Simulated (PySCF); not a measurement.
## Electronic structure of C2H8F3NSi2 (SMILES C[SiH2]N[SiH2]C(F)(F)F) in real space

The calculation's input:

```
{"job": {"kind": "uv", "xc": "B3LYP", "basis": "def2-SVPD", "nstates": 8, "ntriplets": 3}, "charge": 0, "multiplicity": 1}
C     -2.821723     0.151785    -0.381766
Si    -0.992597    -0.248959    -0.681380
N     -0.204302     0.097665     0.861387
Si     1.432257     0.132494     1.356273
C      2.433224    -0.077422    -0.285836
F      2.286287     0.958760    -1.136895
F      2.097924    -1.180634    -0.988507
F      3.760989    -0.178653    -0.062056
H     -2.964304     1.186679    -0.083775
H     -3.251884    -0.477787     0.392065
H     -3.397749    -0.008435    -1.286933
H     -0.807270    -1.669002    -0.990788
H     -0.415665     0.629008    -1.696560
H     -0.855408     0.258090     1.614308
H      1.846787    -0.994845     2.190702
H      1.845836     1.430200     1.886447
```

Command:

```sh
OMP_NUM_THREADS=1 python probes_run.py task.json out
```

Geometry: GFN2-xTB.

The calculation used B3LYP/def2-SVPD, SCF density, gas phase (PySCF).

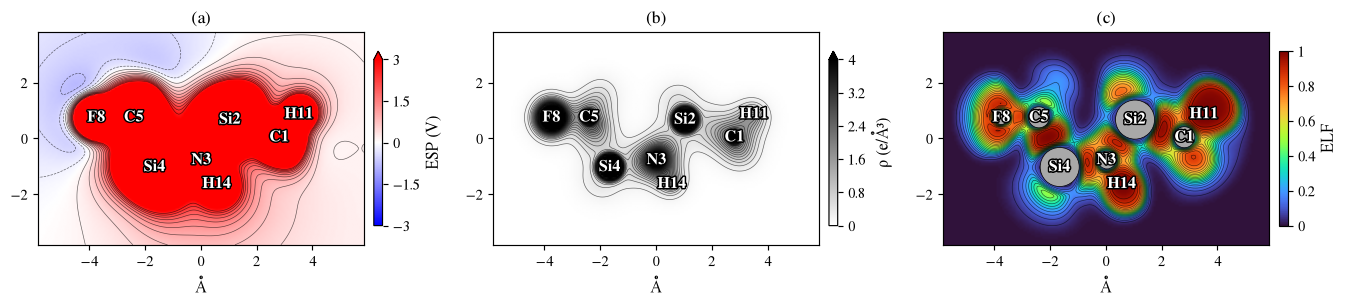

Figure 1. (a) molecular electrostatic potential; (b) electron density; (c) ELF on the plane of atoms Si4, N3 and H14. Grey discs cover the atomic cores in the ELF map.

**What do the fields say about this system?**

The plane passes through C, Si, N, F and H nuclei.
C–F (1.35 Å): ρ is about 2.3 e/Å³ halfway, with its minimum of 1.8 e/Å³ about 0.5 Å from C; the ELF peaks at about 0.85 between the atoms, as expected for a shared but strongly polarised pair.
Si–N (1.71 Å): ρ at the midpoint is about 1.1 e/Å³; the ELF peaks at about 0.90 between the atoms, as expected for a shared but strongly polarised pair.
C–Si (1.90 Å): the density is about 0.94 e/Å³ at the midpoint; the ELF peaks at about 0.95 between the atoms; a shared electron pair.
N–H (1.01 Å): the density is about 2.8 e/Å³ at the midpoint; the ELF climbs to about 1 towards the hydrogen, as it does in any bond to H: an ordinary covalent bond to hydrogen.
Si–N (1.77 Å): ρ at the midpoint is about 0.98 e/Å³; the ELF peaks at about 0.90 between the atoms; a polar covalent bond.
The ELF also peaks beside F8, away from the bonds: lone-pair regions.
In this plane, outside the dense part of the molecule, the potential is most negative (−0.8 V) near F8.

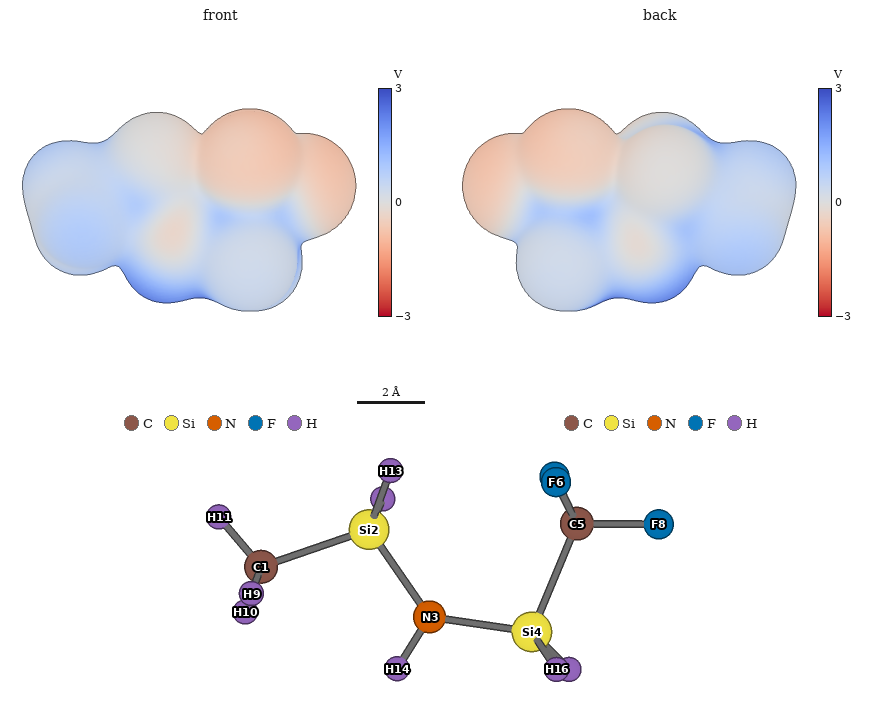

Figure 2. The molecular electrostatic potential painted on the density surface at 0.002 e/bohr³, seen from the front and from behind; the colour scale runs from red (negative) to blue (positive). The bare structure is drawn below in the same view.

**Which sites attract a positive test charge, and which a negative one?**

A positive charge is drawn to the negative regions and a negative charge to the positive ones. The most negative region (about −0.8 V, or −18 kcal/mol for a unit charge) lies over F6, F7 and F8, the most positive (about +2.2 V, or +51 kcal/mol for a unit charge) over Si4 and H14.

The TDDFT B3LYP/def2-SVPD run behind this (16 atoms in its input) needed 1.8 min of wall time on one thread of Arm Neoverse N1, with a peak memory of 0.94 GiB. The host was shared, so the time is rough.
